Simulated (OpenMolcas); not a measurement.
**BNH4S (SMILES NBS): levels of theory compared**

We compute a comparison of 6 runs (HF/STO-3G, HF/def2-SVP, B3LYP/6-31G*, PBE0/def2-SVP, CCSD(T)/cc-pVDZ) of BNH4S. 

Program for the calculation: OpenMolcas 26.06.

6 further runs of the same task are left out: 1 that didn't finish, 5 set aside as unsound or not needed.

### Step 1. The system as given

BNH4S has 7 atoms, charge 0, and is taken as a singlet. As SMILES, `NBS`. The coordinates come from a PBE0-D4/def2-TZVP relaxation. This is one conformer, not always the lowest.

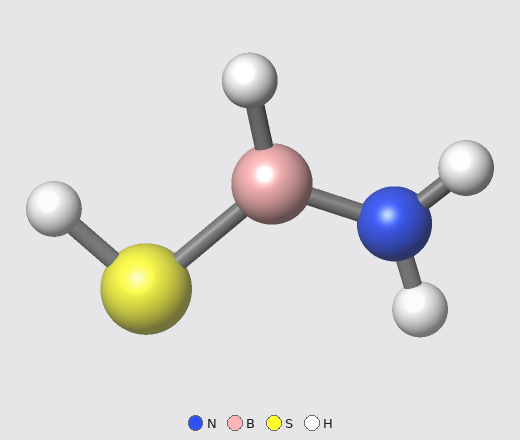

The structure, seen from a chosen angle (nitrogen blue, boron pink, sulfur yellow, hydrogen white).

### Step 2. Energy and forces at HF/STO-3G (run 1)

Contents of test.input:

```
&gateway
  baslib = $CurrDir
  coord
  7
  angstrom
  N       -0.919200       0.393200      -0.612100
  B        0.157000       0.144300       0.234100
  S        1.088800      -1.407600       0.086000
  H       -1.235600      -0.240300      -1.326500
  H       -1.454400       1.241200      -0.555600
  H        0.466100       0.952200       1.056600
  H        1.958600      -1.151000       1.071800
  basis = STO-3G
  group = NoSym

&seward

&scf
  thresholds = 1e-10 1e-07 1e-07 1e-05
  prorbitals = 1 2

&alaska
```

The basis set STO-3G is read from a file made from the Basis Set Exchange's data (not shown).

Started as:

```bash
$ export MOLCAS_MEM=1860
$ pymolcas test.input > test.log
```

The program printed:

```text
--- Start Module: gateway ---
[...]
--- Stop Module: gateway /rc=_RC_ALL_IS_WELL_ ---
[...]
      Basis functions           23
[...]
--- Start Module: scf ---
[...]
       Convergence after  10 Iterations
[...]
::    Total SCF energy                               -473.6794123921
[...]
      Total spin, S                                     0.0000000000
[...]
      Total electronic charge=   32.000000
      Total            charge=   -0.000000
[...]
      Dipole Moment (debye):
      Origin of the operator (angstrom)=    0.3835   -0.6081   -0.0491
                   X= -1.0085E+00               Y=  8.7357E-01               Z= -3.7059E-01           Total=  1.3848E+00
      Quadrupole Moment (debye*angstrom):
[...]
--- Stop Module: scf /rc=_RC_ALL_IS_WELL_ ---
--- Start Module: alaska ---
[...]
 *              Molecular gradients               *
 **************************************************
  Irreducible representation: a
 ------------------------------------------------------------------------------------------
                              X                       Y                       Z
 ------------------------------------------------------------------------------------------
  N1               -2.16588639797690E-02    2.80174844315839E-03   -1.84877833682759E-02
  B2               -1.03898506651362E-02    4.35361372440202E-03   -6.87261092956870E-03
  S3                4.20607353730684E-03   -1.91157356263822E-02   -8.65604824793298E-03
  H4                5.15576989863198E-03    7.37925261580341E-03    9.70275649882879E-03
  H5                9.57409274359189E-03   -1.13723286793839E-02    1.49328158925169E-03
  H6                7.52634615551573E-03    1.37476824922986E-02    1.61189394355237E-02
  H7                5.58643230984268E-03    2.20576703005404E-03    6.70146502215729E-03
 ------------------------------------------------------------------------------------------
--- Stop Module: alaska /rc=_RC_ALL_IS_WELL_ ---
[...]
```

Wall time 1.9 s (1 thread of Arm Neoverse V1, shared host); peak memory 0.37 GiB.

### Step 3. Energy and gradient at HF/def2-SVP (run 2)

Contents of input.xyz:

```xyz
7

N     -0.919200     0.393200    -0.612100
B      0.157000     0.144300     0.234100
S      1.088800    -1.407600     0.086000
H     -1.235600    -0.240300    -1.326500
H     -1.454400     1.241200    -0.555600
H      0.466100     0.952200     1.056600
H      1.958600    -1.151000     1.071800
```

Contents of mol.inp:

```
* BH4NS Hartree-Fock

&gateway
 baslib
 $CurrDir
 coord
 input.xyz
 basis
 def2-SVP
 group
 NoSym

&seward

&scf
 thresholds
 1e-10 1e-07 1e-07 1e-05
 prorbitals
 1 2

&alaska
```

The basis set def2-SVP is read from a file made from the Basis Set Exchange's data (not shown).

Started as:

```bash
$ export MOLCAS_MEM=1860
$ pymolcas mol.inp > mol.log
```

The program printed:

```text
--- Start Module: gateway ---
[...]
--- Stop Module: gateway /rc=_RC_ALL_IS_WELL_ ---
[...]
      Basis functions           66
[...]
--- Start Module: scf ---
[...]
       Convergence after  13 Iterations
[...]
::    Total SCF energy                               -478.8822374565
[...]
      Total spin, S                                     0.0000000000
[...]
      Total electronic charge=   32.000000
      Total            charge=   -0.000000
[...]
      Dipole Moment (debye):
      Origin of the operator (angstrom)=    0.3835   -0.6081   -0.0491
                   X= -1.2199E+00               Y=  1.2940E+00               Z= -2.9190E-01           Total=  1.8022E+00
      Quadrupole Moment (debye*angstrom):
[...]
--- Stop Module: scf /rc=_RC_ALL_IS_WELL_ ---
[...]
--- Start Module: alaska ---
[...]
 *              Molecular gradients               *
 **************************************************
  Irreducible representation: a
 ------------------------------------------------------------------------------------------
                              X                       Y                       Z
 ------------------------------------------------------------------------------------------
  N1                6.90287370688569E-03   -2.31706409432997E-03    4.94743154092347E-03
  B2                4.97165354031814E-03   -4.02622773053007E-03    2.02161307252080E-03
  S3               -7.36988188953092E-03    3.68372503907288E-03   -4.49466982477498E-03
  H4               -2.09254644894008E-03   -4.28362049335096E-03   -4.78590426309955E-03
  H5               -3.05615742489662E-03    5.29152357538099E-03    6.20042151113998E-04
  H6               -7.19815906424226E-04   -1.28603836158980E-03   -1.52715336391207E-03
  H7                1.36387442258989E-03    2.93770206538690E-03    3.21864068722855E-03
 ------------------------------------------------------------------------------------------
--- Stop Module: alaska /rc=_RC_ALL_IS_WELL_ ---
[...]
```

Wall time 4.2 s (1 thread of Arm Neoverse V1, shared host); peak memory 0.41 GiB.

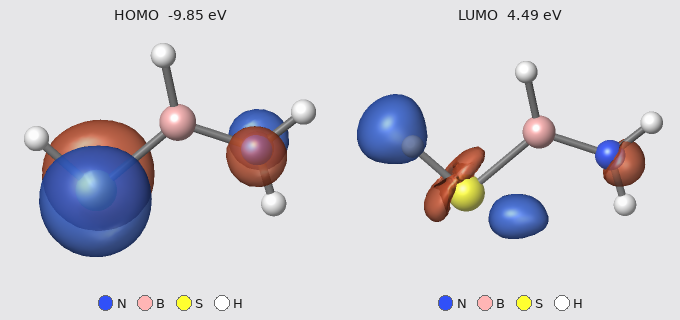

Frontier orbitals of this run, surfaces at ±0.2 Å^-3/2.

Runs 3 to 5 aren't shown in full; the table further down has their settings and results.

### Step 4. A single-point energy at CCSD(T)/cc-pVDZ (run 6)

Contents of geom.xyz:

```xyz
7

N     -0.919200     0.393200    -0.612100
B      0.157000     0.144300     0.234100
S      1.088800    -1.407600     0.086000
H     -1.235600    -0.240300    -1.326500
H     -1.454400     1.241200    -0.555600
H      0.466100     0.952200     1.056600
H      1.958600    -1.151000     1.071800
```

Contents of run.input:

```
* BH4NS CCSD(T)

&GATEWAY
  BasLib
  $CurrDir
  Coord
  geom.xyz
  Basis
  cc-pVDZ
  Group
  NoSym

&SEWARD

&SCF
  Thresholds
  1e-10 1e-07 1e-07 1e-05
  PrOrbitals
  1

&RASSCF
  FileOrb
  $Project.ScfOrb
  Spin
  1
  Nactel
  0 0 0
  Inactive
  16
  Ras2
  0
  OutOrbitals
  Canonical
  OrbListing
  Few

&MOTRA
  JobIph
  Frozen
  7

&CCSDT
  CCT
  Triples
  2
  Iterations
  80
  Accuracy
  1e-08
  Extrapolation
  5 4
```

The basis set cc-pVDZ is read from a file made from the Basis Set Exchange's data (not shown).

Started as:

```bash
$ export MOLCAS_MEM=1860
$ pymolcas run.input > run.log
```

The program printed:

```text
--- Start Module: gateway ---
[...]
--- Stop Module: gateway /rc=_RC_ALL_IS_WELL_ ---
[...]
      Basis functions           66
[...]
       Convergence after  13 Iterations
[...]
::    Total SCF energy                               -479.0740297651
[...]
      Total spin, S                                     0.0000000000
[...]
      Number of active orbitals                  0
[...]
      Spin quantum number                      0.0
[...]
      Active orbitals                            0
[...]
      Number of CSFs                             1
[...]
      Number of root(s) required                 1
[...]
      Convergence after  4 iterations
[...]
      Natural orbitals and occupation numbers for root  1
      ************************************************************************************************************************
      *                                                    Final results                                                     *
      ************************************************************************************************************************
[...]
::    RASSCF root number  1 Total energy:   -479.07402977
[...]
      Total electronic charge=   32.000000
      Total            charge=   -0.000000
[...]
      Dipole Moment (debye):
      Origin of the operator (angstrom)=    0.3835   -0.6081   -0.0491
                   X= -1.2624E+00               Y=  1.3360E+00               Z= -3.0418E-01           Total=  1.8631E+00
      Quadrupole Moment (debye*angstrom):
[...]
--- Start Module: motra ---
[...]
      *** WARNING: Default frozen orbitals is overwritten by user input.
      *** Default values:   7
[...]
--- Stop Module: motra /rc=_RC_ALL_IS_WELL_ ---
--- Start Module: ccsdt ---
[...]
      Convergence after                    15  Iterations
      Total energy (diff) :    -479.50392598       0.00000000
[...]
 METHOD                       : CCSD+T(CCSD)+<T3(1)WT1> = CCSD(T)
[...]
       CCSD     =      -479.5039259785696
[...]
--- Stop Module: ccsdt /rc=_RC_ALL_IS_WELL_ ---
[...]
```

It took 14 s on 1 thread of Arm Neoverse V1, shared host; peak memory 0.41 GiB.

### Step 5. The series

| run | level | integration grid | Cartesian functions | energy (Eh) | dipole moment (D) of the reference | HOMO energy (eV) | LUMO energy (eV) | wall time |
| --- | --- | --- | --- | --- | --- | --- | --- | --- |
| 1 | HF/STO-3G | – | no | -473.679412 | 1.38 | -7.07 | 9.30 | 1.9 s |
| 2 | HF/def2-SVP | – | no | -478.882237 | 1.80 | -9.85 | 4.49 | 4.2 s |
| 3 | B3LYP/6-31G* (spherical functions) | UltraFine | no | -480.262266 | 1.94 | -6.69 | 0.80 | 17 s |
| 4 | B3LYP/6-31G* (Cartesian functions) | UltraFine | yes | -480.266643 | 1.94 | -6.69 | 0.80 | 17 s |
| 5 | PBE0/def2-SVP | UltraFine | no | -479.845119 | 1.77 | -6.97 | 0.89 | 18 s |
| 6 | CCSD(T)/cc-pVDZ | – | no | -479.515877 | 1.86 | -9.85 | 4.42 | 14 s |

### Step 6. What came out

| quantity | value |
| --- | --- |
| run 6: total energy | -479.51588 Eh |
| run 6: dipole moment (mean-field density) | 1.86 D |
| run 6: HOMO energy (Hartree–Fock orbitals) | -9.85 eV |
| run 6: LUMO energy (Hartree–Fock orbitals) | 4.42 eV |
| run 6: HOMO–LUMO gap (Hartree–Fock orbitals) | 14.27 eV |
| run 6: correlation energy (7 core orbitals frozen) | -441.8 mEh |
| run 6: (T) correction | -11.95 mEh |

**Reading.** Over runs 1, 2, 3, 4, 5 the dipole moment (its size) runs from 1.38 D (HF/STO-3G) to 1.94 D (B3LYP/6-31G*). The two ends differ in method and basis. Over runs 1, 2, 3, 4, 5 the HOMO–LUMO gap runs from 7.49 eV (B3LYP/6-31G*) to 16.37 eV (HF/STO-3G). Totals of different functionals can't be ranked against each other. In run 1 the basis is minimal, so the values are rough. All runs together took 73 s, the longest 18 s.
